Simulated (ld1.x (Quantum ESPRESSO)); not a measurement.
Bi: pseudopotential generation

System: bismuth (Bi, Z = 83), core [Xe], reference valence 4f14 5d10 6s2 6p3, valence charge 29.
Method: ultrasoft potential, PBE, scalar-relativistic, made with ld1.x (Quantum ESPRESSO) 7.5.

Input:
```
 &input
   title='Bi', zed=83., rel=1, dft='PBE', iswitch=3,
   config='[Xe] 4f14 5d10 6s2 6p3',
   nld=4, rlderiv=2.95, eminld=-13.0, emaxld=5.0, deld=0.04
 /
 &inputp
   pseudotype=3, tm=.true., lloc=-2, rcloc=1.80,
   nlcc=.false.,
   file_pseudopw='Bi.UPF', file_wfcaegen='ae.wfc', file_wfcncgen='nc.wfc', file_beta='beta', file_chi='chi', file_wfcusgen='us.wfc'
 /
8
6S  1  0   2.00   0.00  1.70  2.00  0.0
6S  1  0   0.00  -0.60  1.70  2.00  0.0
6P  2  1   3.00   0.00  2.45  2.70  0.0
6P  2  1   0.00   1.40  2.45  2.70  0.0
5D  3  2  10.00   0.00  1.55  2.10  0.0
5D  3  2   0.00  -1.40  1.55  2.10  0.0
4F  4  3  14.00   0.00  0.40  0.50  0.0
4F  4  3   0.00  -10.10  0.40  0.50  0.0
 &test
   configts(1)='4f14 5d10 6s2 6p3'
 /
```

Hardware: 1 CPU thread, shared host.

Command:
```bash
ld1.x < Bi.in > Bi.out
```

Output:
```
     Program LD1 v.7.5
     --------------------------- All-electron run ----------------------------

     Bi
     scalar relativistic calculation

     atomic number is 83.00
     dft =PBE   lsd =0 sic =0 latt =0  beta=0.20 tr2=1.0E-14
     Exchange-correlation= PBE
                           (   1   4   3   4   0   0   0)
     mesh =1283 r(mesh) = 100.09897 a.u. xmin = -7.00 dx = 0.01250
     1 Ry =  13.60569312 eV, c = 137.03599908

     n l     nl                  e(Ry)          e(Ha)          e(eV)
     1 0     1S 1( 2.00)     -6665.5073     -3332.7537    -90688.8472
     2 0     2S 1( 2.00)     -1197.5885      -598.7943    -16294.0217
     2 1     2P 1( 6.00)     -1024.1629      -512.0815    -13934.4465
     3 0     3S 1( 2.00)      -289.0843      -144.5421     -3933.1922
     3 1     3P 1( 6.00)      -239.5522      -119.7761     -3259.2741
     4 0     4S 1( 2.00)       -66.3549       -33.1775      -902.8047
     4 1     4P 1( 6.00)       -50.1307       -25.0653      -682.0624
     3 2     3D 1(10.00)      -189.8837       -94.9419     -2583.5000
     5 0     5S 1( 2.00)       -11.5973        -5.7987      -157.7897
     5 1     5P 1( 6.00)        -7.0454        -3.5227       -95.8579
     4 2     4D 1(10.00)       -31.6089       -15.8044      -430.0605
     4 3     4F 1(14.00)       -11.2154        -5.6077      -152.5933
     5 2     5D 1(10.00)        -1.9905        -0.9953       -27.0822
     6 0     6S 1( 2.00)        -1.0640        -0.5320       -14.4766
     6 1     6P 1( 3.00)        -0.3359        -0.1680        -4.5707

     final scf error:  3.7E-15 reached in  29 iterations

     Etot =  -43061.551493 Ry,  -21530.775746 Ha, -585882.255012 eV

     Ekin =   48864.622193 Ry,   24432.311096 Ha,  664837.054127 eV
     Encl = -107661.855134 Ry,  -53830.927567 Ha,-1464814.162009 eV
     Eh   =   16524.784288 Ry,    8262.392144 Ha,  224831.143949 eV
     Exc  =    -789.102840 Ry,    -394.551420 Ha,  -10736.291080 eV

     normalization and overlap integrals

     s(1S/1S) =  1.000000  <r> =   0.0158  <r2> =    0.0003  r(max) =   0.0096
     s(2S/2S) =  1.000000  <r> =   0.0665  <r2> =    0.0052  r(max) =   0.0561
     s(2P/2P) =  1.000000  <r> =   0.0605  <r2> =    0.0045  r(max) =   0.0471
     s(3S/3S) =  1.000000  <r> =   0.1716  <r2> =    0.0337  r(max) =   0.1582
     s(3P/3P) =  1.000000  <r> =   0.1737  <r2> =    0.0350  r(max) =   0.1582
     s(4S/4S) =  1.000000  <r> =   0.3770  <r2> =    0.1603  r(max) =   0.3565
     s(4P/4P) =  1.000000  <r> =   0.4026  <r2> =    0.1841  r(max) =   0.3748
     s(3D/3D) =  1.000000  <r> =   0.1575  <r2> =    0.0290  r(max) =   0.1295
     s(5S/5S) =  1.000000  <r> =   0.8309  <r2> =    0.7730  r(max) =   0.7739
     s(5P/5P) =  1.000000  <r> =   0.9481  <r2> =    1.0130  r(max) =   0.8553
     s(4D/4D) =  1.000000  <r> =   0.4225  <r2> =    0.2059  r(max) =   0.3795
     s(4F/4F) =  1.000000  <r> =   0.4410  <r2> =    0.2322  r(max) =   0.3434
     s(5D/5D) =  1.000000  <r> =   1.2346  <r2> =    1.7660  r(max) =   1.0316
     s(6S/6S) =  1.000000  <r> =   2.1725  <r2> =    5.3476  r(max) =   1.8798
     s(6P/6P) =  1.000000  <r> =   3.0603  <r2> =   10.8777  r(max) =   2.4441

     ------------------------ End of All-electron run ------------------------

     --------------------- Generating US pseudopotential ---------------------

      Generating local potential from pseudized AE potential:
      Matching radius rcloc =   1.8000
      Enforcing V''(0)=0 (lloc=-2)

      Local pseudo, rcloc= 1.788 Estimated cut-off energy=    10.16 Ry

      Wfc   6S  rcut= 1.701  Using Troullier-Martins method
      Wfc-us  6S rcutus= 1.976  Estimated cut-off energy=    11.66 Ry

      Wfc   6S  rcut= 1.701  Using Troullier-Martins method
      Wfc-us  6S rcutus= 1.976  Estimated cut-off energy=    12.36 Ry

      Wfc   6P  rcut= 2.475  Using Troullier-Martins method
      Wfc-us  6P rcutus= 2.668  Estimated cut-off energy=    10.69 Ry

      Wfc   6P  rcut= 2.475  Using Troullier-Martins method
      Wfc-us  6P rcutus= 2.668  Estimated cut-off energy=    15.89 Ry

      Wfc   5D  rcut= 1.539  Using Troullier-Martins method
      Wfc-us  5D rcutus= 2.077  Estimated cut-off energy=    28.25 Ry

      Wfc   5D  rcut= 1.539  Using Troullier-Martins method
      Wfc-us  5D rcutus= 2.077  Estimated cut-off energy=    40.81 Ry

      Wfc   4F  rcut= 0.399  Using Troullier-Martins method
      Wfc-us  4F rcutus= 0.500  Estimated cut-off energy=   628.08 Ry

      Wfc   4F  rcut= 0.399  Using Troullier-Martins method
      Wfc-us  4F rcutus= 0.500  Estimated cut-off energy=   632.42 Ry
      l=   3 integral=    0.000044406 r(ikk)     1.903433560

 %%%%%%%%%%%%%%%%%%%%%%%%%%%%%%%%%%%%%%%%%%%%%%%%%%%%%%%%%%%%%%%%%%%%%%%%%%%%%%
     Error in routine compute_chi (1):
     chi too large beyond r_c
 %%%%%%%%%%%%%%%%%%%%%%%%%%%%%%%%%%%%%%%%%%%%%%%%%%%%%%%%%%%%%%%%%%%%%%%%%%%%%%

     stopping ...
```

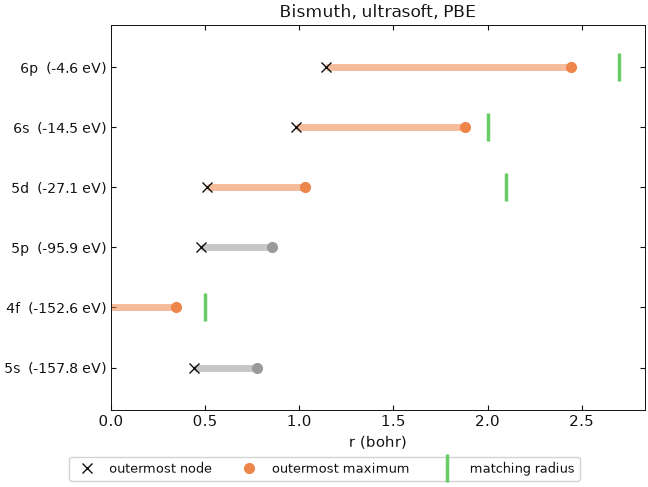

Fig. 1: Outer shells of the all-electron reference atom: each bar runs from the outermost node (or the nucleus) to the outermost maximum of u(r); the tick is the radius chosen for the pseudo-wave. Shells without a tick have no pseudo-wave of their own. Levels, nodes and maxima are from ld1.x, scalar-relativistic.

- Radii against the shells: 4f: 0.50 bohr, outside the maximum; 5d: 2.10 bohr, outside the maximum; 6s: 2.00 bohr, outside the maximum; 6p: 2.70 bohr, outside the maximum.

What the run reported:

| quantity | value |
| --- | --- |
| outcome | ended with an error |

Diagnosis:

The generator stopped with the message “compute_chi: chi too large beyond r_c”. In words: the function χ = (ε − T − V_loc)φ does not vanish beyond the cutoff radius.

The calculation behind this lasted 0.22 s of wall time on one thread (processor not recorded).
